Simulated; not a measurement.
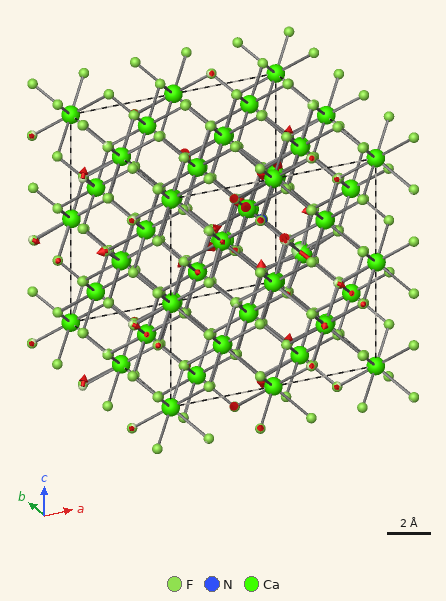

A relaxation of a defect cell of composition F63NCa32 (cell charge +1). The starting structure is drawn faded, the final one solid; red arrows show the displacements, magnified 5 times.

The picture is a ball-and-stick view of the cell of the calculation (origin shifted), seen from a free direction.

Computed with DFT, PBEsol, PAW, plane waves. (plane-wave cutoff 420 eV; k-point mesh 1 × 1 × 1; mesh shifted by (0.25, 0.25, 0.25); collinear spin; atoms relaxed in a fixed cell; force threshold 0.03 eV/Å; at most 80 steps)

Question: What happened in the run?

Answer: A Ca atom moves most: 0.23 Å along [−1 1 −1]. By element the largest moves are Ca 0.23 Å, F 0.17 Å, N 0.03 Å. The lattice vectors keep their values. Among the contacts that change: Ca–N 2.314 → 2.563 Å, Ca–N 2.351 → 2.564 Å, Ca–N 2.379 → 2.562 Å, Ca–F 2.345 → 2.225 Å. Among the angles between lasting bonds that change: Ca–F–Ca 108.3° → 124.8°, Ca–F–Ca 109.0° → 124.9°, Ca–F–Ca 109.9° → 124.9°. Over 3 geometry steps the energy falls by 1.625 eV per cell of the calculation. Largest force component: 1.7 eV/Å at the start, 0.013 eV/Å at the end. Cost: 5.4 s on 1 × NVIDIA GB200 with 8 threads of Arm Neoverse-V2, peak memory 2.1 GiB.

Limits of the set-up: the cell is charged, on a uniform background, and energies carry no finite-size correction.
